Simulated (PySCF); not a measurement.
**C4H8FNSi2: density, localisation and related maps**

The calculation's input:

```
{"job": {"kind": "uv", "xc": "CAM-B3LYP", "basis": "def2-SVPD", "nstates": 8, "ntriplets": 3}, "charge": 0, "multiplicity": 1}
C      2.691134     0.013339     0.984307
C      1.812018     0.147070     0.181791
C      0.742308     0.283063    -0.774866
Si    -0.505469     1.619520    -0.194731
N     -1.488164     0.541328     0.748072
Si    -1.297123    -1.166754     0.539903
C     -0.015774    -1.044603    -0.880550
F     -0.711665    -1.055630    -2.089760
H      3.471366    -0.091925     1.677219
H      1.178028     0.520893    -1.750639
H      0.110844     2.630537     0.662141
H     -1.238350     2.201304    -1.322455
H     -2.192619     0.904700     1.365204
H     -0.725624    -1.801494     1.728690
H     -2.520895    -1.805838     0.062392
H      0.682387    -1.886566    -0.948129
```

Run with:

```sh
OMP_NUM_THREADS=1 python probes_run.py task.json out
```

Geometry: GFN2-xTB.

Method: PySCF, CAM-B3LYP/def2-SVPD, SCF density, gas phase.

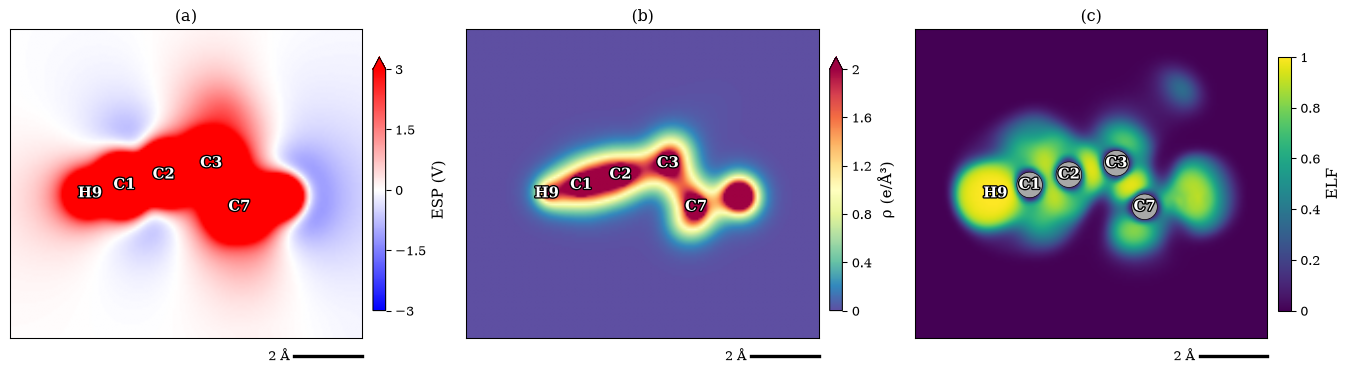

Figure 1. (a) molecular electrostatic potential; (b) electron density; (c) electron localisation function on the plane of atoms C2, C3 and C7. Grey discs cover the atomic cores in the ELF map.

Q: Interpret the plot.

A:
- The plane passes through C and H nuclei.
- C–C (1.20 Å): ρ is about 2.7 e/Å³ halfway; the ELF peaks at about 0.80 between the atoms: a short, multiple covalent bond.
- C–H (1.05 Å): ρ at the midpoint is about 2.1 e/Å³; the ELF climbs to about 1 towards the hydrogen, as it does in any bond to H: an ordinary covalent bond to hydrogen.
- The ELF also peaks beside F8, away from the bonds: lone-pair regions.
- In this plane, outside the dense part of the molecule, the potential is most negative (−1.1 V) near F8, which lies off the plane.

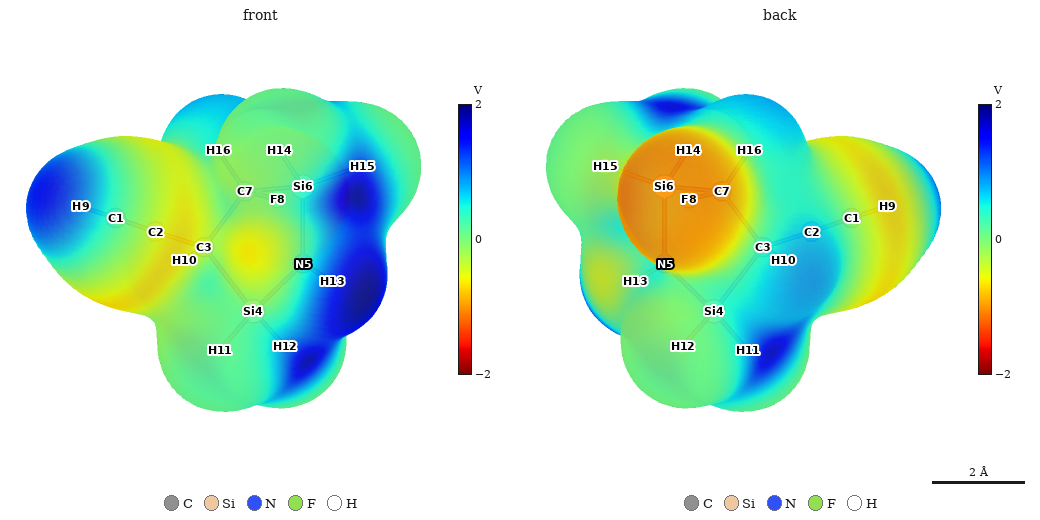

Figure 2. The molecular electrostatic potential painted on the density surface at 0.002 e/bohr³, seen from the front and from behind; the colour scale runs from red (negative) to blue (positive).

Q: Describe the electrostatic potential map.

A: The most negative region (about −1.1 V) lies over F8, the most positive (about +1.8 V) over Si6 and H13.

Timing: the TDDFT CAM-B3LYP/def2-SVPD run behind this (16 atoms in its input) needed 2.8 min of wall time on one thread of Arm Neoverse V1, with a peak memory of 1 GiB. The host was shared, so the time is rough.
